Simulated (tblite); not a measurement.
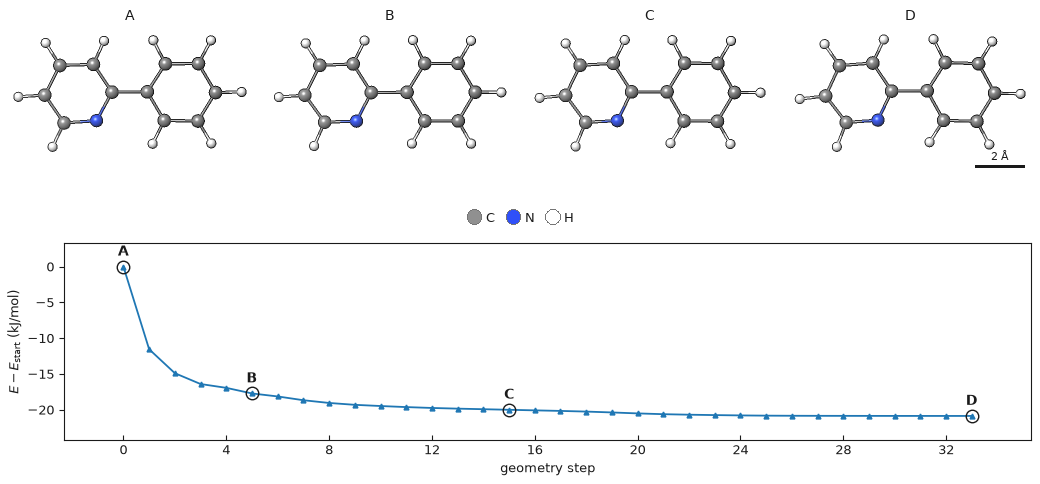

Frames of a relaxation of C$_{11}$H$_{9}$N, marked on the history of the run. Style: ball-and-stick. Shown face on.

Method: tblite, GFN2-xTB geometry optimisation, gas phase. 

Q: What happens along the run?

A: The atom that moves furthest after the best rigid fit is an H atom (0.18 Å). Largest moves by element: H 0.18 Å, C 0.09 Å, N 0.06 Å. Among the contacts that change: C–N 1.349 → 1.316 Å, C–C 1.377 → 1.396 Å, C–C 1.399 → 1.380 Å, C–H 1.096 → 1.079 Å. Bond angles that change, for instance: C–C–H 115.8° → 120.9°, C–C–H 122.9° → 118.2°, N–C–H 119.8° → 115.4°. Over 33 geometry steps the energy falls by 20.9 kJ/mol. From step 0 to 5: an H atom moves most (0.07 Å), energy −17.7 kJ/mol. From step 5 to 15: an H atom moves most (0.07 Å), energy −2.28 kJ/mol. From step 15 to 33: an H atom moves most (0.06 Å), energy −0.86 kJ/mol.

```csv
step,"E − E(0), kJ/mol"
0,0.00
1,-11.54
2,-14.89
3,-16.40
4,-16.94
5,-17.72
6,-18.14
7,-18.67
8,-19.05
9,-19.31
10,-19.48
11,-19.63
12,-19.75
14,-19.92
15,-20.00
16,-20.08
17,-20.16
18,-20.25
20,-20.51
21,-20.62
22,-20.69
23,-20.74
25,-20.82
26,-20.84
27,-20.85
28,-20.85
29,-20.86
31,-20.86
32,-20.86
33,-20.86
```

Run time: the GFN2-xTB geometry optimisation behind this (21 atoms in its input) took 0.29 s of wall time on 2 threads of Intel Xeon Platinum 8488C, with a peak memory of 0.18 GiB. The host was shared with other jobs.
